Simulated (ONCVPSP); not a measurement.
```json
{"Element": "Fr (Z = 87)", "Generator": "ONCVPSP 4.0.1", "Type": "optimised norm-conserving Vanderbilt (ONCV)", "Functional": "PW91", "Relativity": "scalar-relativistic", "Frozen core": "[Xe] 4f14 5d10", "Valence charge": "9", "Reference configuration": "6s2 6p6 7s0.75 7p0.25", "Partial waves": "6s+7s: rc 2.75 bohr, ncon 4, nbas 9, qcut 5.2 1/bohr, 3 projectors, debl 2.8 Ha; 6p+7p: rc 3.95 bohr, ncon 4, nbas 8, qcut 2.9 1/bohr, 2 projectors; d scattering state at 0.15 Ha: rc 3.60 bohr, ncon 4, nbas 8, qcut 3.1 1/bohr, 2 projectors, debl 0.9 Ha", "Local potential": "polynomial inside 2.15 bohr (lpopt 2, dvloc0 0 Ha)", "Core correction": "none"}
```

In the d channel the program set the typed energies aside and used 0.050, 0.950 Ha.

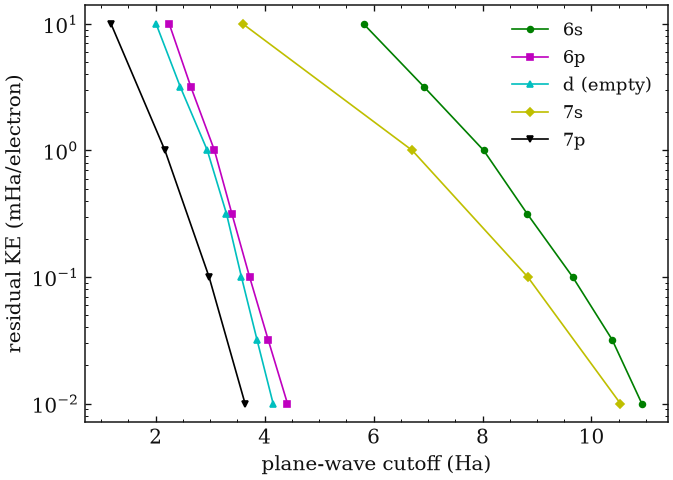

Residual kinetic energy of the pseudo-waves (the first of each channel, and further valence shells) beyond the plane-wave cutoff, as the generator prints it.

Q: Which wave is the hardest at 1 mHa per electron, and which settings govern it?

A: 6s, with rc = 2.75 bohr and qcut = 5.2 1/bohr. The optimisation minimises, but can't always remove, the kinetic energy above qcut²/2 = 13.5 Ha, and a larger rc would as a rule soften the wave at some cost in transferability.

Q: At which cutoff does each wave reach 1 mHa per electron?

A: 6s: 8.0 Ha; 7s: 6.7 Ha; 6p: 3.1 Ha; d (empty): 2.9 Ha; 7p: 2.2 Ha.

Q: Which cutoffs does the potential need for its occupied states?

A: 8.0 Ha for 1 mHa and 9.7 Ha for 0.1 mHa per electron. The first is set by 6s.

The ONCVPSP run behind this needed 9.7 s (wall time) on one thread (processor not recorded).
